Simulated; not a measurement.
TaH2Cl2OF3: molecular dynamics (part 1 of 4)

System: TaH2Cl2OF3.
Method: RKS PBE0/def2-SVP.

It belongs to a series of runs on one base structure; here: dynamics from the highest image of the converged band. Figures and captions count atoms from 1; the log counts them from 0 in places.

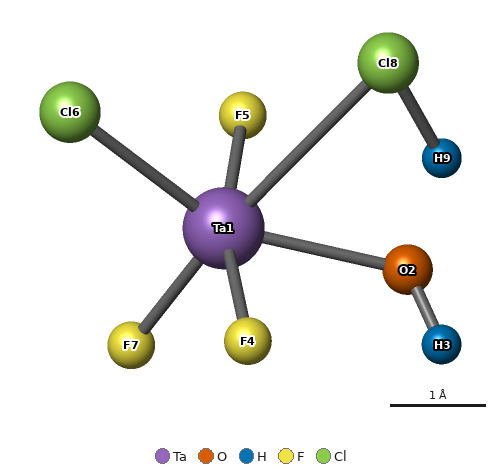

**Figure 1.** The starting structure (ball-and-stick view, seen at a tilt; atoms are numbered from 1 in the order of the input). Sticks mark near contacts. Bond lengths as drawn: Cl–H 1.41 Å, Cl–Ta 2.30 to 2.75 Å, F–Ta 1.85 to 1.89 Å, H–O 0.97 Å and O–Ta 2.02 Å.

### The input
```yaml
crystal:
  periodic: [false, false, false]
  atoms:
    - { symbol: Ta, position_ang: [-0.003897, 0.124666, -0.105423] }
    - { symbol: O, position_ang: [1.984073, -0.19967, -0.204947] }
    - { symbol: H, position_ang: [2.439374, -0.377024, 0.631051] }
    - { symbol: F, position_ang: [0.379867, 0.399226, 1.724335] }
    - { symbol: F, position_ang: [0.063298, -0.085573, -1.965113] }
    - { symbol: Cl, position_ang: [-1.810451, 1.546647, -0.100285] }
    - { symbol: F, position_ang: [-0.761411, -1.533303, 0.19494] }
    - { symbol: Cl, position_ang: [1.423862, 2.405567, -0.658921] }
    - { symbol: H, position_ang: [2.149186, 1.205163, -0.543737] }
basis:
  gaussian: { orbitals: def2-SVP }
hamiltonian:
  xc: pbe0
md:
  timestep: 0.5
  n_steps: 200
  ensemble: nve
  temperature: 100.0
  initial_velocities: maxwell_boltzmann
  seed: 10624
```

Machine: 4 threads of Arm Neoverse V1, 24 GiB of memory available, shared host.

Launched with:
```bash
dft run input.yaml --threads 4 --pin off --max-ram 5120MiB --backend cpu --events-out ev --progress --plain --runs-dir out
```

### Output
```
Engine: dft, aarch64-unknown-linux-gnu
Functional definition: PBE0
  parameter a = 0.25
  parameter kappa = 0.804
  parameter beta = 0.06672455060314922
  exchange = (1 - a)*pbe_x(kappa = kappa, mu = beta*pi^2/3) + a*exact_x
  correlation = pbe_c(beta = beta)
1356 factors; integrals over basis functions are off by at most 3.6e-4 eV
mean field evaluation 1: about -36792.1315 eV, gradient 7.3e1 eV
mean field evaluation 2: about -36728.6015 eV, gradient 2.1e2 eV
mean field evaluation 4: about -36801.4326 eV, gradient 8.7e0 eV
mean field evaluation 8: about -36801.6525 eV, gradient 5.3e-1 eV
mean field evaluation 16: about -36801.6532 eV, gradient 5.8e-4 eV
mean field -36801.65321574 eV, -1352.4358106221 hartree, gradient 8.1e-5 eV, S^2 0.000000; 0 other end points of the search recorded, 0 dependent functions left out
the calculation of the forces begins
reference -36801.65326543 eV, -1352.4358124481 hartree; 42, 42 occupied and 92, 92 virtual orbitals, 1356 factors
md step     0: t =     0.00 fs  T =   100.0 K  F+E_penalty+E_count = -36801.65321574 eV  E_kin = 0.090482 eV  conserved = -36801.56273374 eV  (30 SCF iters)
these checks for a lower state are left out or cut short: starts, cluster_reference, orbital_swaps, neighbouring_geometries, increment
1356 factors; integrals over basis functions are off by at most 3.6e-4 eV
mean field -36801.65290922 eV, -1352.4357993577 hartree, gradient 2.5e-5 eV, S^2 0.000000; 0 other end points of the search recorded, 0 dependent functions left out
the calculation of the forces begins
reference -36801.65295890 eV, -1352.4358011832 hartree; 42, 42 occupied and 92, 92 virtual orbitals, 1356 factors
md step     1: t =     0.50 fs  T =    99.7 K  F+E_penalty+E_count = -36801.65290922 eV  E_kin = 0.090179 eV  conserved = -36801.56273020 eV  (33 SCF iters)
[... from here on the SCF iterations and repeated set-up lines of each step are left out, up to the last step ...]
md step     2: t =     1.00 fs  T =    98.7 K  F+E_penalty+E_count = -36801.65204442 eV  E_kin = 0.089321 eV  conserved = -36801.56272347 eV  (33 SCF iters)
md step     3: t =     1.50 fs  T =    97.3 K  F+E_penalty+E_count = -36801.65072232 eV  E_kin = 0.088007 eV  conserved = -36801.56271528 eV  (33 SCF iters)
md step     4: t =     2.00 fs  T =    95.4 K  F+E_penalty+E_count = -36801.64906836 eV  E_kin = 0.086361 eV  conserved = -36801.56270733 eV  (33 SCF iters)
md step     5: t =     2.50 fs  T =    93.4 K  F+E_penalty+E_count = -36801.64720652 eV  E_kin = 0.084506 eV  conserved = -36801.56270079 eV  (33 SCF iters)
md step     6: t =     3.00 fs  T =    91.2 K  F+E_penalty+E_count = -36801.64524263 eV  E_kin = 0.082547 eV  conserved = -36801.56269547 eV  (33 SCF iters)
md step     7: t =     3.50 fs  T =    89.0 K  F+E_penalty+E_count = -36801.64326300 eV  E_kin = 0.080572 eV  conserved = -36801.56269098 eV  (33 SCF iters)
md step     8: t =     4.00 fs  T =    86.9 K  F+E_penalty+E_count = -36801.64134162 eV  E_kin = 0.078655 eV  conserved = -36801.56268667 eV  (33 SCF iters)
md step     9: t =     4.50 fs  T =    85.0 K  F+E_penalty+E_count = -36801.63954911 eV  E_kin = 0.076867 eV  conserved = -36801.56268208 eV  (33 SCF iters)
md step    10: t =     5.00 fs  T =    83.2 K  F+E_penalty+E_count = -36801.63795610 eV  E_kin = 0.075278 eV  conserved = -36801.56267831 eV  (34 SCF iters)
md step    11: t =     5.50 fs  T =    81.7 K  F+E_penalty+E_count = -36801.63662304 eV  E_kin = 0.073947 eV  conserved = -36801.56267610 eV  (34 SCF iters)
md step    12: t =     6.00 fs  T =    80.6 K  F+E_penalty+E_count = -36801.63558565 eV  E_kin = 0.072909 eV  conserved = -36801.56267673 eV  (34 SCF iters)
md step    13: t =     6.50 fs  T =    79.7 K  F+E_penalty+E_count = -36801.63483739 eV  E_kin = 0.072157 eV  conserved = -36801.56268024 eV  (34 SCF iters)
md step    14: t =     7.00 fs  T =    79.2 K  F+E_penalty+E_count = -36801.63432279 eV  E_kin = 0.071636 eV  conserved = -36801.56268657 eV  (34 SCF iters)
md step    15: t =     7.50 fs  T =    78.7 K  F+E_penalty+E_count = -36801.63394154 eV  E_kin = 0.071247 eV  conserved = -36801.56269459 eV  (34 SCF iters)
md step    16: t =     8.00 fs  T =    78.3 K  F+E_penalty+E_count = -36801.63356689 eV  E_kin = 0.070864 eV  conserved = -36801.56270268 eV  (35 SCF iters)
md step    17: t =     8.50 fs  T =    77.8 K  F+E_penalty+E_count = -36801.63307146 eV  E_kin = 0.070362 eV  conserved = -36801.56270928 eV  (32 SCF iters)
md step    18: t =     9.00 fs  T =    77.0 K  F+E_penalty+E_count = -36801.63235171 eV  E_kin = 0.069638 eV  conserved = -36801.56271346 eV  (34 SCF iters)
md step    19: t =     9.50 fs  T =    75.8 K  F+E_penalty+E_count = -36801.63134328 eV  E_kin = 0.068628 eV  conserved = -36801.56271506 eV  (34 SCF iters)
md step    20: t =    10.00 fs  T =    74.4 K  F+E_penalty+E_count = -36801.63002324 eV  E_kin = 0.067309 eV  conserved = -36801.56271460 eV  (34 SCF iters)
md step    21: t =    10.50 fs  T =    72.6 K  F+E_penalty+E_count = -36801.62840220 eV  E_kin = 0.065689 eV  conserved = -36801.56271281 eV  (34 SCF iters)
md step    22: t =    11.00 fs  T =    70.5 K  F+E_penalty+E_count = -36801.62651342 eV  E_kin = 0.063803 eV  conserved = -36801.56271000 eV  (34 SCF iters)
md step    23: t =    11.50 fs  T =    68.2 K  F+E_penalty+E_count = -36801.62440738 eV  E_kin = 0.061701 eV  conserved = -36801.56270593 eV  (34 SCF iters)
md step    24: t =    12.00 fs  T =    65.7 K  F+E_penalty+E_count = -36801.62215506 eV  E_kin = 0.059455 eV  conserved = -36801.56269999 eV  (34 SCF iters)
md step    25: t =    12.50 fs  T =    63.2 K  F+E_penalty+E_count = -36801.61985634 eV  E_kin = 0.057165 eV  conserved = -36801.56269181 eV  (34 SCF iters)
md step    26: t =    13.00 fs  T =    60.7 K  F+E_penalty+E_count = -36801.61764521 eV  E_kin = 0.054963 eV  conserved = -36801.56268179 eV  (28 SCF iters)
md step    27: t =    13.50 fs  T =    58.6 K  F+E_penalty+E_count = -36801.61568294 eV  E_kin = 0.053012 eV  conserved = -36801.56267134 eV  (28 SCF iters)
md step    28: t =    14.00 fs  T =    56.9 K  F+E_penalty+E_count = -36801.61413613 eV  E_kin = 0.051473 eV  conserved = -36801.56266265 eV  (27 SCF iters)
md step    29: t =    14.50 fs  T =    55.8 K  F+E_penalty+E_count = -36801.61314354 eV  E_kin = 0.050486 eV  conserved = -36801.56265772 eV  (27 SCF iters)
md step    30: t =    15.00 fs  T =    55.4 K  F+E_penalty+E_count = -36801.61278311 eV  E_kin = 0.050125 eV  conserved = -36801.56265813 eV  (27 SCF iters)
md step    31: t =    15.50 fs  T =    55.7 K  F+E_penalty+E_count = -36801.61304908 eV  E_kin = 0.050385 eV  conserved = -36801.56266392 eV  (27 SCF iters)
md step    32: t =    16.00 fs  T =    56.6 K  F+E_penalty+E_count = -36801.61385001 eV  E_kin = 0.051176 eV  conserved = -36801.56267399 eV  (34 SCF iters)
md step    33: t =    16.50 fs  T =    57.8 K  F+E_penalty+E_count = -36801.61502725 eV  E_kin = 0.052341 eV  conserved = -36801.56268610 eV  (34 SCF iters)
md step    34: t =    17.00 fs  T =    59.3 K  F+E_penalty+E_count = -36801.61638952 eV  E_kin = 0.053692 eV  conserved = -36801.56269789 eV  (34 SCF iters)
md step    35: t =    17.50 fs  T =    60.8 K  F+E_penalty+E_count = -36801.61775083 eV  E_kin = 0.055044 eV  conserved = -36801.56270725 eV  (33 SCF iters)
md step    36: t =    18.00 fs  T =    62.2 K  F+E_penalty+E_count = -36801.61896160 eV  E_kin = 0.056248 eV  conserved = -36801.56271335 eV  (33 SCF iters)
md step    37: t =    18.50 fs  T =    63.2 K  F+E_penalty+E_count = -36801.61992294 eV  E_kin = 0.057207 eV  conserved = -36801.56271631 eV  (33 SCF iters)
md step    38: t =    19.00 fs  T =    64.0 K  F+E_penalty+E_count = -36801.62058519 eV  E_kin = 0.057868 eV  conserved = -36801.56271689 eV  (32 SCF iters)
md step    39: t =    19.50 fs  T =    64.3 K  F+E_penalty+E_count = -36801.62093669 eV  E_kin = 0.058221 eV  conserved = -36801.56271584 eV  (33 SCF iters)
md step    40: t =    20.00 fs  T =    64.4 K  F+E_penalty+E_count = -36801.62099272 eV  E_kin = 0.058279 eV  conserved = -36801.56271340 eV  (33 SCF iters)
md step    41: t =    20.50 fs  T =    64.2 K  F+E_penalty+E_count = -36801.62079189 eV  E_kin = 0.058083 eV  conserved = -36801.56270927 eV  (34 SCF iters)
md step    42: t =    21.00 fs  T =    63.8 K  F+E_penalty+E_count = -36801.62040052 eV  E_kin = 0.057698 eV  conserved = -36801.56270299 eV  (33 SCF iters)
md step    43: t =    21.50 fs  T =    63.2 K  F+E_penalty+E_count = -36801.61991918 eV  E_kin = 0.057225 eV  conserved = -36801.56269451 eV  (33 SCF iters)
md step    44: t =    22.00 fs  T =    62.8 K  F+E_penalty+E_count = -36801.61948297 eV  E_kin = 0.056798 eV  conserved = -36801.56268463 eV  (33 SCF iters)
md step    45: t =    22.50 fs  T =    62.5 K  F+E_penalty+E_count = -36801.61924920 eV  E_kin = 0.056574 eV  conserved = -36801.56267481 eV  (33 SCF iters)
md step    46: t =    23.00 fs  T =    62.7 K  F+E_penalty+E_count = -36801.61937339 eV  E_kin = 0.056706 eV  conserved = -36801.56266701 eV  (33 SCF iters)
md step    47: t =    23.50 fs  T =    63.3 K  F+E_penalty+E_count = -36801.61997856 eV  E_kin = 0.057315 eV  conserved = -36801.56266306 eV  (34 SCF iters)
md step    48: t =    24.00 fs  T =    64.6 K  F+E_penalty+E_count = -36801.62112724 eV  E_kin = 0.058463 eV  conserved = -36801.56266403 eV  (33 SCF iters)
md step    49: t =    24.50 fs  T =    66.5 K  F+E_penalty+E_count = -36801.62280472 eV  E_kin = 0.060135 eV  conserved = -36801.56267007 eV  (33 SCF iters)
md step    50: t =    25.00 fs  T =    68.8 K  F+E_penalty+E_count = -36801.62491726 eV  E_kin = 0.062237 eV  conserved = -36801.56268042 eV  (33 SCF iters)
md step    51: t =    25.50 fs  T =    71.4 K  F+E_penalty+E_count = -36801.62730477 eV  E_kin = 0.064611 eV  conserved = -36801.56269385 eV  (33 SCF iters)
md step    52: t =    26.00 fs  T =    74.1 K  F+E_penalty+E_count = -36801.62976255 eV  E_kin = 0.067054 eV  conserved = -36801.56270878 eV  (33 SCF iters)
md step    53: t =    26.50 fs  T =    76.6 K  F+E_penalty+E_count = -36801.63206637 eV  E_kin = 0.069343 eV  conserved = -36801.56272380 eV  (33 SCF iters)
md step    54: t =    27.00 fs  T =    78.8 K  F+E_penalty+E_count = -36801.63399638 eV  E_kin = 0.071259 eV  conserved = -36801.56273757 eV  (33 SCF iters)
md step    55: t =    27.50 fs  T =    80.2 K  F+E_penalty+E_count = -36801.63535991 eV  E_kin = 0.072612 eV  conserved = -36801.56274823 eV  (33 SCF iters)
md step    56: t =    28.00 fs  T =    81.0 K  F+E_penalty+E_count = -36801.63601817 eV  E_kin = 0.073264 eV  conserved = -36801.56275369 eV  (34 SCF iters)
md step    57: t =    28.50 fs  T =    80.9 K  F+E_penalty+E_count = -36801.63591813 eV  E_kin = 0.073167 eV  conserved = -36801.56275157 eV  (33 SCF iters)
md step    58: t =    29.00 fs  T =    80.0 K  F+E_penalty+E_count = -36801.63512757 eV  E_kin = 0.072387 eV  conserved = -36801.56274036 eV  (31 SCF iters)
md step    59: t =    29.50 fs  T =    78.6 K  F+E_penalty+E_count = -36801.63385780 eV  E_kin = 0.071138 eV  conserved = -36801.56271960 eV  (33 SCF iters)
md step    60: t =    30.00 fs  T =    77.1 K  F+E_penalty+E_count = -36801.63245958 eV  E_kin = 0.069767 eV  conserved = -36801.56269268 eV  (33 SCF iters)
md step    61: t =    30.50 fs  T =    75.9 K  F+E_penalty+E_count = -36801.63137095 eV  E_kin = 0.068705 eV  conserved = -36801.56266571 eV  (33 SCF iters)
md step    62: t =    31.00 fs  T =    75.6 K  F+E_penalty+E_count = -36801.63102228 eV  E_kin = 0.068376 eV  conserved = -36801.56264633 eV  (33 SCF iters)
md step    63: t =    31.50 fs  T =    76.3 K  F+E_penalty+E_count = -36801.63171888 eV  E_kin = 0.069078 eV  conserved = -36801.56264117 eV  (33 SCF iters)
md step    64: t =    32.00 fs  T =    78.3 K  F+E_penalty+E_count = -36801.63354058 eV  E_kin = 0.070887 eV  conserved = -36801.56265326 eV  (33 SCF iters)
md step    65: t =    32.50 fs  T =    81.4 K  F+E_penalty+E_count = -36801.63629733 eV  E_kin = 0.073617 eV  conserved = -36801.56268041 eV  (33 SCF iters)
md step    66: t =    33.00 fs  T =    84.9 K  F+E_penalty+E_count = -36801.63956335 eV  E_kin = 0.076847 eV  conserved = -36801.56271592 eV  (33 SCF iters)
md step    67: t =    33.50 fs  T =    88.4 K  F+E_penalty+E_count = -36801.64278178 eV  E_kin = 0.080031 eV  conserved = -36801.56275061 eV  (33 SCF iters)
md step    68: t =    34.00 fs  T =    91.3 K  F+E_penalty+E_count = -36801.64540760 eV  E_kin = 0.082632 eV  conserved = -36801.56277576 eV  (33 SCF iters)
md step    69: t =    34.50 fs  T =    93.1 K  F+E_penalty+E_count = -36801.64704408 eV  E_kin = 0.084258 eV  conserved = -36801.56278562 eV  (33 SCF iters)
md step    70: t =    35.00 fs  T =    93.7 K  F+E_penalty+E_count = -36801.64753374 eV  E_kin = 0.084755 eV  conserved = -36801.56277860 eV  (33 SCF iters)
md step    71: t =    35.50 fs  T =    93.1 K  F+E_penalty+E_count = -36801.64698360 eV  E_kin = 0.084226 eV  conserved = -36801.56275750 eV  (33 SCF iters)
md step    72: t =    36.00 fs  T =    91.7 K  F+E_penalty+E_count = -36801.64572515 eV  E_kin = 0.082998 eV  conserved = -36801.56272761 eV  (33 SCF iters)
md step    73: t =    36.50 fs  T =    90.1 K  F+E_penalty+E_count = -36801.64422969 eV  E_kin = 0.081534 eV  conserved = -36801.56269565 eV  (33 SCF iters)
md step    74: t =    37.00 fs  T =    88.8 K  F+E_penalty+E_count = -36801.64300405 eV  E_kin = 0.080336 eV  conserved = -36801.56266771 eV  (33 SCF iters)
md step    75: t =    37.50 fs  T =    88.2 K  F+E_penalty+E_count = -36801.64249301 eV  E_kin = 0.079845 eV  conserved = -36801.56264841 eV  (33 SCF iters)
md step    76: t =    38.00 fs  T =    88.8 K  F+E_penalty+E_count = -36801.64300397 eV  E_kin = 0.080363 eV  conserved = -36801.56264083 eV  (33 SCF iters)
md step    77: t =    38.50 fs  T =    90.6 K  F+E_penalty+E_count = -36801.64465853 eV  E_kin = 0.082012 eV  conserved = -36801.56264635 eV  (31 SCF iters)
md step    78: t =    39.00 fs  T =    93.6 K  F+E_penalty+E_count = -36801.64737065 eV  E_kin = 0.084706 eV  conserved = -36801.56266492 eV  (33 SCF iters)
md step    79: t =    39.50 fs  T =    97.4 K  F+E_penalty+E_count = -36801.65084959 eV  E_kin = 0.088155 eV  conserved = -36801.56269480 eV  (33 SCF iters)
md step    80: t =    40.00 fs  T =   101.6 K  F+E_penalty+E_count = -36801.65463142 eV  E_kin = 0.091899 eV  conserved = -36801.56273209 eV  (33 SCF iters)
md step    81: t =    40.50 fs  T =   105.4 K  F+E_penalty+E_count = -36801.65814566 eV  E_kin = 0.095376 eV  conserved = -36801.56276981 eV  (33 SCF iters)
md step    82: t =    41.00 fs  T =   108.3 K  F+E_penalty+E_count = -36801.66082412 eV  E_kin = 0.098025 eV  conserved = -36801.56279900 eV  (33 SCF iters)
md step    83: t =    41.50 fs  T =   109.9 K  F+E_penalty+E_count = -36801.66224172 eV  E_kin = 0.099432 eV  conserved = -36801.56281017 eV  (33 SCF iters)
md step    84: t =    42.00 fs  T =   109.9 K  F+E_penalty+E_count = -36801.66226132 eV  E_kin = 0.099465 eV  conserved = -36801.56279643 eV  (33 SCF iters)
md step    85: t =    42.50 fs  T =   108.7 K  F+E_penalty+E_count = -36801.66113271 eV  E_kin = 0.098375 eV  conserved = -36801.56275784 eV  (33 SCF iters)
md step    86: t =    43.00 fs  T =   107.0 K  F+E_penalty+E_count = -36801.65948631 eV  E_kin = 0.096783 eV  conserved = -36801.56270315 eV  (33 SCF iters)
md step    87: t =    43.50 fs  T =   105.6 K  F+E_penalty+E_count = -36801.65818999 eV  E_kin = 0.095541 eV  conserved = -36801.56264929 eV  (33 SCF iters)
md step    88: t =    44.00 fs  T =   105.5 K  F+E_penalty+E_count = -36801.65808665 eV  E_kin = 0.095471 eV  conserved = -36801.56261558 eV  (33 SCF iters)
md step    89: t =    44.50 fs  T =   107.3 K  F+E_penalty+E_count = -36801.65969910 eV  E_kin = 0.097083 eV  conserved = -36801.56261574 eV  (33 SCF iters)
md step    90: t =    45.00 fs  T =   110.9 K  F+E_penalty+E_count = -36801.66302335 eV  E_kin = 0.100372 eV  conserved = -36801.56265136 eV  (33 SCF iters)
md step    91: t =    45.50 fs  T =   115.8 K  F+E_penalty+E_count = -36801.66750723 eV  E_kin = 0.104797 eV  conserved = -36801.56271053 eV  (33 SCF iters)
md step    92: t =    46.00 fs  T =   121.0 K  F+E_penalty+E_count = -36801.67223191 eV  E_kin = 0.109459 eV  conserved = -36801.56277323 eV  (33 SCF iters)
md step    93: t =    46.50 fs  T =   125.3 K  F+E_penalty+E_count = -36801.67622033 eV  E_kin = 0.113401 eV  conserved = -36801.56281936 eV  (33 SCF iters)
md step    94: t =    47.00 fs  T =   128.1 K  F+E_penalty+E_count = -36801.67874930 eV  E_kin = 0.115913 eV  conserved = -36801.56283594 eV  (33 SCF iters)
md step    95: t =    47.50 fs  T =   129.0 K  F+E_penalty+E_count = -36801.67955432 eV  E_kin = 0.116734 eV  conserved = -36801.56282035 eV  (33 SCF iters)
md step    96: t =    48.00 fs  T =   128.3 K  F+E_penalty+E_count = -36801.67887518 eV  E_kin = 0.116096 eV  conserved = -36801.56277941 eV  (31 SCF iters)
md step    97: t =    48.50 fs  T =   126.7 K  F+E_penalty+E_count = -36801.67735363 eV  E_kin = 0.114628 eV  conserved = -36801.56272573 eV  (33 SCF iters)
md step    98: t =    49.00 fs  T =   125.1 K  F+E_penalty+E_count = -36801.67583719 eV  E_kin = 0.113163 eV  conserved = -36801.56267370 eV  (33 SCF iters)
md step    99: t =    49.50 fs  T =   124.4 K  F+E_penalty+E_count = -36801.67515335 eV  E_kin = 0.112518 eV  conserved = -36801.56263536 eV  (33 SCF iters)
md step   100: t =    50.00 fs  T =   125.2 K  F+E_penalty+E_count = -36801.67591249 eV  E_kin = 0.113293 eV  conserved = -36801.56261921 eV  (33 SCF iters)
md step   101: t =    50.50 fs  T =   127.9 K  F+E_penalty+E_count = -36801.67837258 eV  E_kin = 0.115744 eV  conserved = -36801.56262852 eV  (33 SCF iters)
md step   102: t =    51.00 fs  T =   132.3 K  F+E_penalty+E_count = -36801.68238639 eV  E_kin = 0.119725 eV  conserved = -36801.56266134 eV  (33 SCF iters)
md step   103: t =    51.50 fs  T =   137.8 K  F+E_penalty+E_count = -36801.68743378 eV  E_kin = 0.124723 eV  conserved = -36801.56271081 eV  (33 SCF iters)
md step   104: t =    52.00 fs  T =   143.6 K  F+E_penalty+E_count = -36801.69273366 eV  E_kin = 0.129968 eV  conserved = -36801.56276601 eV  (33 SCF iters)
md step   105: t =    52.50 fs  T =   148.8 K  F+E_penalty+E_count = -36801.69742083 eV  E_kin = 0.134608 eV  conserved = -36801.56281322 eV  (33 SCF iters)
md step   106: t =    53.00 fs  T =   152.4 K  F+E_penalty+E_count = -36801.70076298 eV  E_kin = 0.137924 eV  conserved = -36801.56283876 eV  (33 SCF iters)
```
